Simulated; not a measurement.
**Y3Mo: one candidate structure**

Aim: relax Y3Mo from this start, BiF3 (D0_3) type (Fm-3m, No. 225), and see where it ends.

Method: DFT PBE, scalar-relativistic, plane waves, PAW.

### Step 1. The structure to begin with

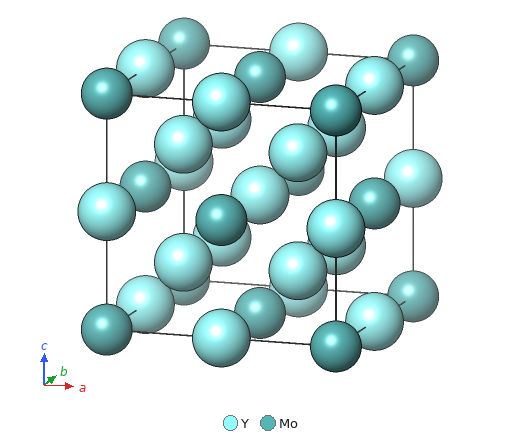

Start, viewed slightly off an axis; yttrium light teal, molybdenum teal. Atoms on the faces are drawn again on the opposite ones. The cell drawn here is the conventional one.

Coordinates:

```
Y Mo
1.0
     0.00000    3.78420    3.78420
     3.78420    0.00000    3.78420
     3.78420    3.78420    0.00000
Y Mo
3 1
Cartesian
  3.7842 3.7842 3.7842
  1.8921 1.8921 1.8921
  5.6763 5.6763 5.6763
  0.0000 0.0000 0.0000
```

This is candidate A: BiF3 (D0_3) type (Fm-3m, No. 225).

### Step 2. Probe: one point at the start (candidate A)

File input.yaml:

```yaml
crystal:
  lattice:
    - [0.0, 3.7842005678, 3.7842005678]
    - [3.7842005678, 0.0, 3.7842005678]
    - [3.7842005678, 3.7842005678, 0.0]
  atoms:
    - { symbol: "Y", position: [0.5, 0.5, 0.5] }
    - { symbol: "Y", position: [0.25, 0.25, 0.25] }
    - { symbol: "Y", position: [0.75, 0.75, 0.75] }
    - { symbol: Mo, position: [0.0, 0.0, 0.0] }
basis:
  ecutwfc: 420
kpoints:
  mp_grid: { grid: [4, 4, 4] }
hamiltonian:
  xc: pbe
scf:
  occupations: { method: gaussian, width: 0.1 }
  lower_state_search: "off"
output:
  forces: true
  stress: true
  eigenvalues: true
```

On the command line:

```
$ dft run input.yaml --threads 1 --pin off --max-ram 2560MiB --backend cpu --events-out ev --progress --plain --runs-dir out
```

Output (excerpt; [...] marks lines left out):

```text
Warning: RAYON_NUM_THREADS=1 ignored (pool sized by the plan → 1); use --threads N
[...]
Pseudopotentials: kind: paw
Pseudopotential: Y, paw, valence charge 11, recommended cutoff 420 eV (normal), Y.paw
Pseudopotential: Mo, paw, valence charge 14, recommended cutoff 420 eV (normal), Mo.paw
Functional definition: PBE
[...]
Crystal: 4 atoms, lattice volume = 108.381 Å³
Basis set: ecut = 420 eV, 2085 PW (Γ), exchange–correlation on 72×72×72 points (8 copies of the dense FFT grid, shifted against one another)
Bands: 29, of which v1, the nominal top of the filled ones, is band 24 counted from 1 (23 counted from 0)
Symmetry: 48 space group operations
Space group: Fm-3m (ITA 225), of the structure as read, at distance tolerance 4.8e-5 Å
k-points: 8 of 64
[...]
SCF iter   1: F=—  HF=-16500.375842 eV  |F-HF|=—  |Δ(HF+E_count)|=         —  Δρ=8.33e-3  dr2=1.96e-1  ethr=1.77e-3  ⟨swp⟩=4.4  Hψ=812  notcnv=0
[...]
SCF iter   6: F=-16500.364683 eV  HF=-16500.364683 eV  |F-HF|=1.55e-9  |Δ(HF+E_count)|=   1.08e-7  Δρ=4.62e-6  dr2=2.05e-8  ethr=2.13e-10  ⟨swp⟩=4.6  Hψ=937  notcnv=0
[...]
SCF converged after 6 iterations
Free energy (F): -16500.364683 eV
[...]
E sigma→0 (E₀):  -16500.356971 eV
Entropy (-TS):   -0.015425 eV (-3.856 meV/atom)
Fermi energy:    11.380376 eV
[...]
--- Forces (eV/Å), atoms counted from 1 ---
  atom   1  Y      0.00000000    -0.00000000     0.00000000
  atom   2  Y      0.00000000    -0.00000000    -0.00000000
  atom   3  Y      0.00000000    -0.00000000     0.00000000
  atom   4  Mo    -0.00000000     0.00000000     0.00000000
[...]
--- Stress (GPa, compression-positive) ---
       -3.383973       0.000000       0.000000
        0.000000      -3.383973       0.000000
       -0.000000       0.000000      -3.383973
  P = ⅓ Tr σ = -3.3840 GPa (-33.840 kbar)
--- Band table (eV; the first three rows and the last of 8) ---
[...]
```

Run time: 1.3 s. Hardware: 1 thread of Arm Neoverse V2, shared host; peak memory 0.34 GiB.

Read-out: pressure -3.4 GPa, largest force 0.00 eV/Å, gap on this mesh none (metal). By this gap the next run takes a mesh of 10×10×10.

### Step 3. Relaxing cell and atoms (candidate A)

Edit input.yaml of step 2 so:

```diff
@@ -13,3 +13,3 @@
 kpoints:
-  mp_grid: { grid: [4, 4, 4] }
+  mp_grid: { grid: [10, 10, 10] }
 hamiltonian:
@@ -18,3 +18,2 @@
   occupations: { method: gaussian, width: 0.1 }
-  lower_state_search: "off"
 output:
@@ -23 +22,6 @@
   eigenvalues: true
+relax:
+  adjacent_minimum: "off"
+  f_tol: 0.01
+  max_steps: 80
+  cell: { stress_tol: 0.05 }
```

On the command line:

```
$ dft run input.yaml --threads 1 --pin off --max-ram 2560MiB --backend cpu --events-out ev --progress --plain --runs-dir out
```

Output:

```text
Warning: RAYON_NUM_THREADS=1 ignored (pool sized by the plan → 1); use --threads N
Engine: dft, aarch64-unknown-linux-gnu
[... 4 set-up lines as earlier in the session ...]
  parameter kappa = 0.804
  parameter beta = 0.06672455060314922
  exchange = pbe_x(kappa = kappa, mu = beta*pi^2/3)
  correlation = pbe_c(beta = beta)
Crystal: 4 atoms, lattice volume = 108.381 Å³
Basis set: ecut = 420 eV, 2085 PW (Γ), exchange–correlation on 72×72×72 points (8 copies of the dense FFT grid, shifted against one another)
Bands: 29, of which v1, the nominal top of the filled ones, is band 24 counted from 1 (23 counted from 0)
[... 2 set-up lines as earlier in the session ...]
k-points: 47 of 1000
Non-local potential: Y, projectors of the file, l = 0: 3, l = 1: 2, l = 2: 2, l = 3: 1
Non-local potential: Mo, projectors of the file, l = 0: 3, l = 1: 2, l = 2: 2, l = 3: 1
PAW form: soft (Blöchl's): semilocal exchange-correlation on the pseudo side does not see the compensation charge
PAW one-centre angular grid: Y, 590 points (default); XC on 64 Gauss nodes
PAW one-centre angular grid: Mo, 590 points (default); XC on 64 Gauss nodes
Initial density: superposition of atomic densities (neutral atoms: chi_scale 0, normalization atom), corrected by the library's trained network
Initial wavefunctions: pseudopotential atomic-orbital guess
Functional: x = pbe(κ = 0.804, μ = 0.2195149727645171), c = pbe(β = 0.06672455060314922)
SCF iter   1: F=—  HF=-16500.352409 eV  |F-HF|=—  |Δ(HF+E_count)|=         —  Δρ=8.30e-3  dr2=1.95e-1  ethr=1.77e-3  ⟨swp⟩=4.4  Hψ=4835  notcnv=0
preconditioner: auto → Kerker (q_TF=auto, 2.374 Å⁻¹)  [metal: Δε(μ)=0.013 eV  Ē_g=2.269 eV  σ=0.100 eV  W_gap=0.07  n_scr=26 (ndim 8)  ℏωp=13.8 eV  f_vac=0.000  D(μ)=4.98/eV (n_scr^D=58)]
SCF iter   2: F=—  HF=-16500.342865 eV  |F-HF|=—  |Δ(HF+E_count)|=   9.54e-3  Δρ=3.18e-3  dr2=2.45e-2  ethr=4.16e-4  ⟨swp⟩=1.0  Hψ=1739  notcnv=0
SCF iter   3: F=—  HF=-16500.342012 eV  |F-HF|=—  |Δ(HF+E_count)|=   8.53e-4  Δρ=6.37e-4  dr2=2.98e-4  ethr=5.22e-5  ⟨swp⟩=2.0  Hψ=1487  notcnv=0
SCF iter   4: F=—  HF=-16500.342127 eV  |F-HF|=—  |Δ(HF+E_count)|=   1.15e-4  Δρ=1.02e-4  dr2=1.30e-5  ethr=6.35e-7  ⟨swp⟩=2.0  Hψ=2261  notcnv=0
SCF iter   5: F=—  HF=-16500.342123 eV  |F-HF|=—  |Δ(HF+E_count)|=   3.56e-6  Δρ=3.46e-5  dr2=2.76e-6  ethr=2.77e-8  ⟨swp⟩=2.0  Hψ=1629  notcnv=0
SCF iter   6: F=-16500.342123 eV  HF=-16500.342123 eV  |F-HF|=2.09e-8  |Δ(HF+E_count)|=   1.20e-7  Δρ=5.73e-6  dr2=4.86e-8  ethr=2.13e-10  ⟨swp⟩=4.4  Hψ=5373  notcnv=0
SCF 1 converged in 6 iterations: F = -16500.342123 eV  dr2 = 4.86e-8
relax step   1: F+E_penalty+E_count = -16500.34212303 eV  Δ(F+E_penalty+E_count) = +0.000e0 eV  max|allowed force component| = 4.337e-18 eV/Å  Δτ_max = 0.0000 Å  P = -3.328 GPa  Ω = 108.381 Å³  (6 SCF iters, dr2 threshold 1.00e-7 eV, accepted)
Crystal: 4 atoms, lattice volume = 99.543 Å³
Basis set: ecut = 420 eV, 1917 PW (Γ), exchange–correlation on 72×72×72 points (8 copies of the dense FFT grid, shifted against one another)
Initial density: handed on by an earlier stage of this run
Initial wavefunctions: those handed on with the density
iter 1 solved again at ethr=1.97e-3 eV; its pass at ethr=3.10e-3 eV (dr2=9.26e-1 eV) is discarded
SCF iter   1: F=—  HF=-16500.464854 eV  |F-HF|=—  |Δ(HF+E_count)|=         —  Δρ=1.77e-2  dr2=9.29e-1  ethr=1.97e-3  ⟨swp⟩=1.0  Hψ=6941  notcnv=0
preconditioner: auto → Kerker (q_TF=auto, 2.408 Å⁻¹)  [metal: Δε(μ)=0.028 eV  Ē_g=2.382 eV  σ=0.100 eV  W_gap=0.16  n_scr=14 (ndim 8)  ℏωp=14.4 eV  f_vac=0.000  D(μ)=5.04/eV (n_scr^D=58)]
SCF iter   2: F=—  HF=-16500.404524 eV  |F-HF|=—  |Δ(HF+E_count)|=   6.03e-2  Δρ=6.87e-3  dr2=1.37e-1  ethr=1.97e-3  ⟨swp⟩=1.0  Hψ=1363  notcnv=0
SCF iter   3: F=—  HF=-16500.395730 eV  |F-HF|=—  |Δ(HF+E_count)|=   8.79e-3  Δρ=1.15e-3  dr2=8.81e-4  ethr=2.92e-4  ⟨swp⟩=2.0  Hψ=1536  notcnv=0
SCF iter   4: F=—  HF=-16500.396097 eV  |F-HF|=—  |Δ(HF+E_count)|=   3.67e-4  Δρ=2.64e-4  dr2=8.09e-5  ethr=1.87e-6  ⟨swp⟩=2.0  Hψ=2292  notcnv=0
SCF iter   5: F=—  HF=-16500.396095 eV  |F-HF|=—  |Δ(HF+E_count)|=   1.36e-6  Δρ=8.61e-5  dr2=1.69e-5  ethr=1.72e-7  ⟨swp⟩=2.0  Hψ=2288  notcnv=0
SCF iter   6: F=—  HF=-16500.396094 eV  |F-HF|=—  |Δ(HF+E_count)|=   8.93e-7  Δρ=2.03e-5  dr2=1.04e-6  ethr=3.59e-8  ⟨swp⟩=1.4  Hψ=1410  notcnv=0
SCF iter   7: F=-16500.396094 eV  HF=-16500.396094 eV  |F-HF|=1.73e-8  |Δ(HF+E_count)|=   4.49e-8  Δρ=2.88e-6  dr2=2.37e-8  ethr=8.51e-10  ⟨swp⟩=5.3  Hψ=4876  notcnv=0
SCF 2 converged in 7 iterations: F = -16500.396094 eV  dr2 = 2.37e-8
relax step   2: F+E_penalty+E_count = -16500.39609429 eV  Δ(F+E_penalty+E_count) = -5.397e-2 eV  max|allowed force component| = 3.036e-17 eV/Å  Δτ_max = 0.0000 Å  P = +1.721 GPa  Ω = 99.543 Å³  energy of the carried Pulay correction = +4.617e-4 eV  (7 SCF iters, dr2 threshold 4.00e-7 eV, accepted)
Crystal: 4 atoms, lattice volume = 102.388 Å³
Basis set: ecut = 420 eV, 1989 PW (Γ), exchange–correlation on 72×72×72 points (8 copies of the dense FFT grid, shifted against one another)
iter 1 solved again at ethr=2.24e-4 eV; its pass at ethr=3.10e-3 eV (dr2=1.05e-1 eV) is discarded
SCF iter   1: F=—  HF=-16500.417915 eV  |F-HF|=—  |Δ(HF+E_count)|=         —  Δρ=5.99e-3  dr2=1.10e-1  ethr=2.24e-4  ⟨swp⟩=1.0  Hψ=6843  notcnv=0
preconditioner: auto → Kerker (q_TF=auto, 2.396 Å⁻¹)  [metal: Δε(μ)=0.018 eV  Ē_g=2.372 eV  σ=0.100 eV  W_gap=0.10  n_scr=26 (ndim 8)  ℏωp=14.2 eV  f_vac=0.000  D(μ)=4.50/eV (n_scr^D=50)]
SCF iter   2: F=—  HF=-16500.410533 eV  |F-HF|=—  |Δ(HF+E_count)|=   7.38e-3  Δρ=2.11e-3  dr2=1.35e-2  ethr=2.24e-4  ⟨swp⟩=1.2  Hψ=1371  notcnv=0
SCF iter   3: F=—  HF=-16500.409698 eV  |F-HF|=—  |Δ(HF+E_count)|=   8.35e-4  Δρ=3.81e-4  dr2=8.83e-5  ethr=2.88e-5  ⟨swp⟩=2.0  Hψ=1537  notcnv=0
SCF iter   4: F=—  HF=-16500.409741 eV  |F-HF|=—  |Δ(HF+E_count)|=   4.28e-5  Δρ=9.25e-5  dr2=1.37e-5  ethr=1.88e-7  ⟨swp⟩=2.0  Hψ=2292  notcnv=0
SCF iter   5: F=—  HF=-16500.409741 eV  |F-HF|=—  |Δ(HF+E_count)|=   3.84e-7  Δρ=3.97e-5  dr2=4.63e-6  ethr=2.92e-8  ⟨swp⟩=2.0  Hψ=1653  notcnv=0
SCF iter   6: F=-16500.409741 eV  HF=-16500.409741 eV  |F-HF|=2.97e-7  |Δ(HF+E_count)|=   3.12e-7  Δρ=1.04e-5  dr2=3.33e-7  ethr=8.51e-10  ⟨swp⟩=3.4  Hψ=4632  notcnv=0
SCF 3 converged in 6 iterations: F = -16500.409741 eV  dr2 = 3.33e-7
relax step   3: F+E_penalty+E_count = -16500.40974061 eV  Δ(F+E_penalty+E_count) = -1.365e-2 eV  max|allowed force component| = 3.007e-17 eV/Å  Δτ_max = 0.0000 Å  P = -0.128 GPa  Ω = 102.388 Å³  energy of the carried Pulay correction = +3.088e-4 eV  (6 SCF iters, dr2 threshold 4.00e-7 eV, accepted)
Crystal: 4 atoms, lattice volume = 102.187 Å³
iter 1 solved again at ethr=1.16e-6 eV; its pass at ethr=3.10e-3 eV (dr2=5.48e-4 eV) is discarded
SCF iter   1: F=—  HF=-16500.409877 eV  |F-HF|=—  |Δ(HF+E_count)|=         —  Δρ=4.27e-4  dr2=5.61e-4  ethr=1.16e-6  ⟨swp⟩=1.0  Hψ=5535  notcnv=0
preconditioner: auto → Kerker (q_TF=auto, 2.397 Å⁻¹)  [metal: Δε(μ)=0.010 eV  Ē_g=2.362 eV  σ=0.100 eV  W_gap=0.06  n_scr=26 (ndim 8)  ℏωp=14.2 eV  f_vac=0.000  D(μ)=4.70/eV (n_scr^D=50)]
SCF iter   2: F=—  HF=-16500.409840 eV  |F-HF|=—  |Δ(HF+E_count)|=   3.68e-5  Δρ=1.55e-4  dr2=7.27e-5  ethr=1.16e-6  ⟨swp⟩=1.1  Hψ=1367  notcnv=0
SCF iter   3: F=—  HF=-16500.409835 eV  |F-HF|=—  |Δ(HF+E_count)|=   4.89e-6  Δρ=2.65e-5  dr2=4.45e-7  ethr=1.55e-7  ⟨swp⟩=2.0  Hψ=1524  notcnv=0
SCF iter   4: F=—  HF=-16500.409835 eV  |F-HF|=—  |Δ(HF+E_count)|=   3.25e-7  Δρ=6.71e-6  dr2=5.73e-8  ethr=9.48e-10  ⟨swp⟩=2.0  Hψ=2292  notcnv=0
iter 5 did not close the SCF: its close was put off for the readings that it lacked (scf_convergence_deferred on its scf_iter line)
SCF iter   5: F=-16500.409835 eV  HF=-16500.409835 eV  |F-HF|=9.14e-9  |Δ(HF+E_count)|=   2.00e-9  Δρ=2.30e-6  dr2=1.18e-8  ethr=1.22e-10  ⟨swp⟩=2.0  Hψ=2284  notcnv=0
SCF iter   6: F=-16500.409835 eV  HF=-16500.409835 eV  |F-HF|=7.17e-10  |Δ(HF+E_count)|=  5.89e-10  Δρ=6.16e-7  dr2=9.16e-10  ethr=2.51e-11  ⟨swp⟩=2.0  Hψ=3980  notcnv=0
SCF 4 converged in 6 iterations: F = -16500.409835 eV  dr2 = 9.16e-10
relax step   4: F+E_penalty+E_count = -16500.40983474 eV  Δ(F+E_penalty+E_count) = -9.412e-5 eV  max|allowed force component| = 1.793e-17 eV/Å  Δτ_max = 0.0000 Å  P = -0.004 GPa  Ω = 102.187 Å³  energy of the carried Pulay correction = +3.195e-4 eV  (6 SCF iters, dr2 threshold 4.07e-8 eV, accepted)
Initial wavefunctions: pseudopotential atomic-orbital guess (no wavefunctions were taken with the density)
iter 1 solved again at ethr=7.62e-8 eV; its pass at ethr=3.10e-3 eV (dr2=3.58e-5 eV) is discarded
SCF iter   1: F=—  HF=-16500.409485 eV  |F-HF|=—  |Δ(HF+E_count)|=         —  Δρ=4.85e-5  dr2=3.19e-7  ethr=7.62e-8  ⟨swp⟩=3.2  Hψ=8564  notcnv=0
preconditioner: auto → Kerker (q_TF=auto, 2.397 Å⁻¹)  [metal: Δε(μ)=0.004 eV  Ē_g=2.362 eV  σ=0.100 eV  W_gap=0.02  n_scr=26 (ndim 8)  ℏωp=14.2 eV  f_vac=0.000  D(μ)=4.68/eV (n_scr^D=50)]
SCF iter   2: F=—  HF=-16500.409487 eV  |F-HF|=—  |Δ(HF+E_count)|=   2.57e-6  Δρ=2.53e-5  dr2=8.24e-8  ethr=6.78e-10  ⟨swp⟩=2.0  Hψ=2276  notcnv=0
SCF iter   3: F=—  HF=-16500.409487 eV  |F-HF|=—  |Δ(HF+E_count)|=   7.41e-8  Δρ=1.12e-6  dr2=3.64e-10  ethr=1.75e-10  ⟨swp⟩=2.0  Hψ=2452  notcnv=0
SCF iter   4: F=—  HF=-16500.409487 eV  |F-HF|=—  |Δ(HF+E_count)|=  2.36e-10  Δρ=2.44e-7  dr2=1.37e-10  ethr=1.00e-12  ⟨swp⟩=2.0  Hψ=2295  notcnv=0
iter 5 did not close the SCF: its close was put off for the readings that it lacked (scf_convergence_deferred on its scf_iter line)
SCF iter   5: F=-16500.409487 eV  HF=-16500.409487 eV  |F-HF|=7.28e-12  |Δ(HF+E_count)|=  1.46e-11  Δρ=4.53e-8  dr2=1.60e-12  ethr=1.00e-12  ⟨swp⟩=1.0  Hψ=1363  notcnv=0
SCF iter   6: F=-16500.409487 eV  HF=-16500.409487 eV  |F-HF|=0.00e0  |Δ(HF+E_count)|=  3.64e-12  Δρ=1.49e-8  dr2=2.44e-13  ethr=1.00e-12  ⟨swp⟩=2.0  Hψ=4026  notcnv=0
SCF 5 converged in 6 iterations: F = -16500.409487 eV  dr2 = 2.44e-13
relax step   5: F+E_penalty+E_count = -16500.40948722 eV  Δ(F+E_penalty+E_count) = +3.475e-4 eV  max|allowed force component| = 2.313e-17 eV/Å  Δτ_max = 0.0000 Å  P = -0.003 GPa  Ω = 102.187 Å³  stress off target by 3.13e-3 GPa  SCF on the basis re-selected at this cell (its energy is not comparable with the rows above)  (6 SCF iters)
basis re-selected at this cell: Δ(F+E_penalty+E_count) = +3.475e-4 eV, ΔP = +0.001 GPa vs the last step (what re-selecting the basis moved, of the pressure what is left beyond the Pulay correction that the steps carried, after the strain that the cell walked since its last selection, with what the two solves' SCF thresholds leave and, on support functions, any second-order correction that the steps lacked; it is no measure of the basis error at this ecutwfc). This SCF's stress stands 3.13e-3 GPa from its target on what of the cell is left free (relax.cell.stress_tol is 5.00e-2 GPa) and its largest allowed force component is 2.31e-17 eV/Å (relax.f_tol is 1.00e-2 eV/Å): within both
SCF converged after 6 iterations
Free energy (F): -16500.409487 eV
Harris-Foulkes:  -16500.409487 eV  (|F-HF|=0.00e0)
Internal energy: -16500.386077 eV  (E = F + TS)
E sigma→0 (E₀):  -16500.397782 eV
Entropy (-TS):   -0.023410 eV (-5.853 meV/atom)
Fermi energy:    12.215592 eV
--- Per-component energies (eV) ---
  E_band       = -425.294517
  E_kinetic    = 1359.022030
  E_local      = -2751.367237  (includes V_loc(G=0)·N_el)
  E_nonlocal   = 296.283128
  E_hartree    = 900.750922
  E_xc         = -703.248933
  E_vxc        = -825.926783  (∫ρ·V_xc dr)
  E_paw        = -11678.149638  (= ΣΔE_a)
  E_vpaw       = -304.807546  (= ΣTr[D̂ρ^β])
  E_aug_tail   = 0.000055  (compensation charges beyond the density's cutoff)
  E_ewald      = -3923.676404
  E_smearing   = -0.023410  (= −TS)
  E_closure    = -0.000000  (closes the sum)
  Σ components = -16500.409487   (vs F -16500.409487, Δ=0.00e0)
--- Forces (eV/Å), atoms counted from 1 ---
  atom   1  Y      0.00000000     0.00000000    -0.00000000
  atom   2  Y     -0.00000000     0.00000000     0.00000000
  atom   3  Y      0.00000000    -0.00000000    -0.00000000
  atom   4  Mo     0.00000000    -0.00000000    -0.00000000
  max |Σ_I F_I| component: 4.63e-18 eV/Å
--- Stress (GPa, compression-positive) ---
       -0.003130       0.000000       0.000000
       -0.000000      -0.003130       0.000000
        0.000000       0.000000      -0.003130
  P = ⅓ Tr σ = -0.0031 GPa (-0.031 kbar)
--- Band table (eV; the first three rows and the last of 47) ---
  k-point 0: bands = ["-47.8965", "-30.3993", "-29.7757", "-29.7526", "-21.9678", "-21.9678", "-21.9678", "-10.5525", "-10.5525", "-10.5525", "-9.9535", "-9.9535", "-9.9535", "-9.6516", "-9.6516", "-9.6516", "7.2186", "10.0716", "10.0716", "11.6454", "11.6454", "11.6454", "12.1125", "12.1125", "12.1125", "13.6034", "13.6034", "13.6034", "14.7324"]
  k-point 1: bands = ["-47.8965", "-30.3978", "-29.7762", "-29.7537", "-21.9679", "-21.9679", "-21.9677", "-10.5588", "-10.5588", "-10.5580", "-9.9441", "-9.9441", "-9.9296", "-9.6714", "-9.6544", "-9.6544", "7.3403", "10.1475", "10.1475", "11.4880", "11.6280", "11.6280", "12.0546", "12.1241", "12.1241", "13.5418", "13.5418", "13.6852", "14.7465"]
  k-point 2: bands = ["-47.8965", "-30.3941", "-29.7773", "-29.7569", "-21.9680", "-21.9680", "-21.9674", "-10.5745", "-10.5745", "-10.5670", "-9.9196", "-9.9196", "-9.8728", "-9.7223", "-9.6622", "-9.6622", "7.6902", "10.3662", "10.3662", "11.2367", "11.6088", "11.6088", "11.7536", "12.1234", "12.1234", "13.3433", "13.3433", "13.8814", "14.8162"]
  k-point 46: bands = ["-47.8964", "-30.3790", "-29.7783", "-29.7732", "-21.9687", "-21.9676", "-21.9666", "-10.6900", "-10.6072", "-10.5380", "-9.9815", "-9.7343", "-9.7330", "-9.7326", "-9.7255", "-9.7249", "9.8677", "10.1076", "10.2240", "10.2692", "11.8054", "11.9077", "12.0412", "12.5578", "12.5601", "12.7020", "13.0042", "13.1773", "14.3235"]
--- Relaxed structure (4 steps of the walk, 4 accepted, 1 SCFs on fresh bases) ---
  F+E_penalty+E_count = -16500.40948722 eV   max|allowed force component| = 2.313e-17 eV/Å   (the final SCF, on the basis selected at the relaxed cell)
  cell:  # Å, volume = 102.1868 Å³
    - [5.987062138652317e-34, 3.7106922272154628, 3.7106922272154628]
    - [3.7106922272154628, -4.203681927138864e-34, 3.7106922272154628]
    - [3.7106922272154628, 3.7106922272154628, -8.662132455922504e-34]
  atoms:
    - { symbol: Y, position: [0.5, 0.5, 0.5] }
    - { symbol: Y, position: [0.25, 0.25, 0.25] }
    - { symbol: Y, position: [0.7500000000000001, 0.7500000000000001, 0.7500000000000001] }
    - { symbol: Mo, position: [-2.6349889673982495e-34, 3.5154447276772814e-34, 1.937764756816952e-34] }
```

Run time: 31 s. Hardware: 1 thread of Arm Neoverse V2, shared host; peak memory 0.43 GiB.

Step by step:

| step | E - E(step 1) (eV/cell) | largest force component (eV/Å) | pressure (GPa) | volume (Å³) |
| --- | --- | --- | --- | --- |
| 1 | 0.0000 | 0.0000 | -3.33 | 108.38 |
| 2 | -0.0540 | 0.0000 | 1.72 | 99.54 |
| 3 | -0.0676 | 0.0000 | -0.13 | 102.39 |
| 4 | -0.0677 | 0.0000 | 0.00 | 102.19 |
| 5 | -0.0674 | 0.0000 | 0.00 | 102.19 |

Step 1 is the start. Step 5 repeats the geometry before it on a plane-wave basis chosen anew for that cell, so its energy need not be comparable with the rows above.

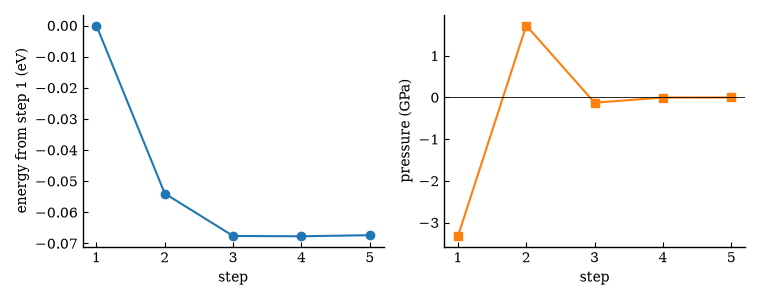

Energy and pressure along the relaxation.

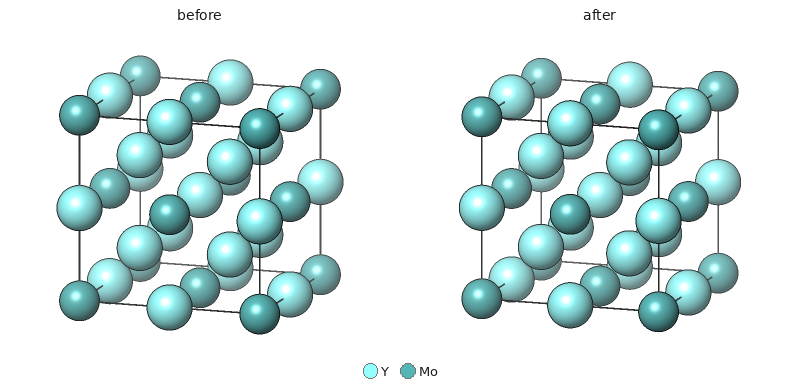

Before and after, at one scale.

Lengths and angles in the start's conventional setting:

|  | before | after | change |
| --- | --- | --- | --- |
| a (Å) | 7.568 | 7.421 | -1.9 % |
| b (Å) | 7.568 | 7.421 | -1.9 % |
| c (Å) | 7.568 | 7.421 | -1.9 % |
| volume (Å³/atom) | 27.10 | 25.55 | -5.7 % |
| shortest distance (Å) | 3.277 | 3.214 | -1.9 % |
| space group (0.01 Å) | Fm-3m | Fm-3m | same |

Forces and stress were held to the start's 48 operations: a distortion of lower symmetry was not tested.

(Part 1 of 2 ends here.)
